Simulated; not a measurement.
# Bands of Cl-GeGe-Cl chair bilayer along high-symmetry lines in an electric field

Cl-GeGe-Cl chair bilayer, a = 4.145 Å in the plane. A PBE calculation by the program (a plane-wave cutoff of 420 eV and 12 × 12 × 1 k-points). The field stands at right angles to the layer. Each panel has its zero at its own valence-band top.

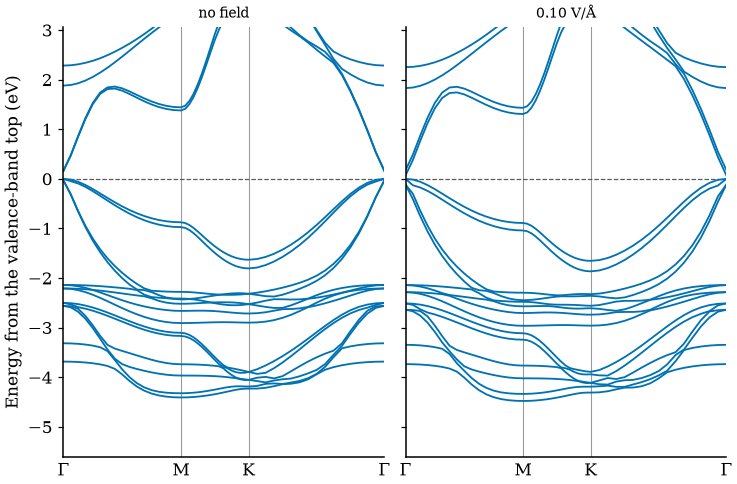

| field | gap on the path (eV) | smallest vertical gap (eV) | valence top | conduction bottom |
| --- | --- | --- | --- | --- |
| no field | 0.15 | 0.15 | Γ | Γ |
| 0.10 V/Å | 0.07 | 0.07 | Γ | Γ |

The gap on this path is largest with no field, 0.15 eV, and smallest with 0.10 V/Å, 0.07 eV. Gaps from PBE tend to fall short of measured ones, often by a third or more. The run leaves out spin–orbit coupling, which splits some of these bands by up to a few tenths of an eV.

Run times and hardware (PBE-D3(BJ), GeCl, 8 atoms, k-mesh 12×12×1, cutoff 420 eV), all on 4 threads of Intel Xeon 6975P-C (Granite Rapids), shared host:

| run | wall time |
| --- | --- |
| SCF, bands and DOS | 28 s |
| SCF and bands (altered settings) | 14 s |
